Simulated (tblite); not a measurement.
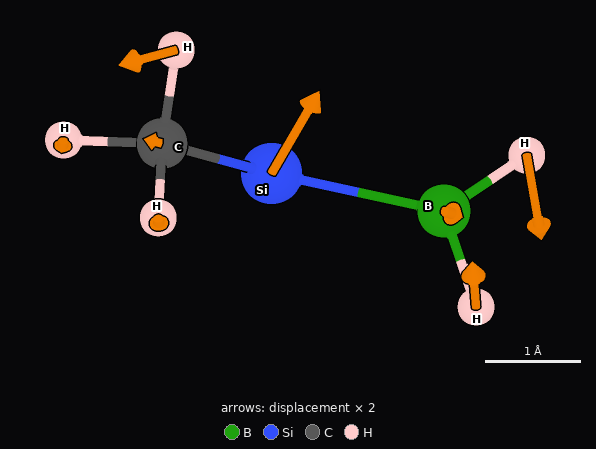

This is a relaxation of CH5BSi (multiplicity 3). The starting structure is drawn; orange arrows show the displacements, 2 times their true length. The two geometries are superimposed by the best rigid fit.

Style: ball-and-stick. Shown from a free direction.

Method: GFN2-xTB geometry optimisation, gas phase in tblite. 

What did the optimiser do to the structure, and how much energy did it gain?

The atom that moves furthest after the best rigid fit is an H atom (0.61 Å). By element the largest moves are H 0.61 Å, Si 0.58 Å, B 0.18 Å, C 0.12 Å. Near-neighbour distances that change, for instance: C–Si 1.833 → 1.920 Å, B–Si 1.933 → 1.886 Å, C–H 1.122 → 1.088 Å, C–H 1.104 → 1.090 Å. Among the angles between lasting bonds that change: B–Si–C 114.5° → 128.6°, Si–C–H 115.7° → 110.3°, Si–C–H 107.3° → 112.5°. Among other motions, groups turn about B–Si by about 60°, C–Si by about 30°. After 44 geometry steps the energy has fallen by 13.3 kcal/mol. Cost: 0.13 s on 1 thread of Arm Neoverse V1, on a shared host.
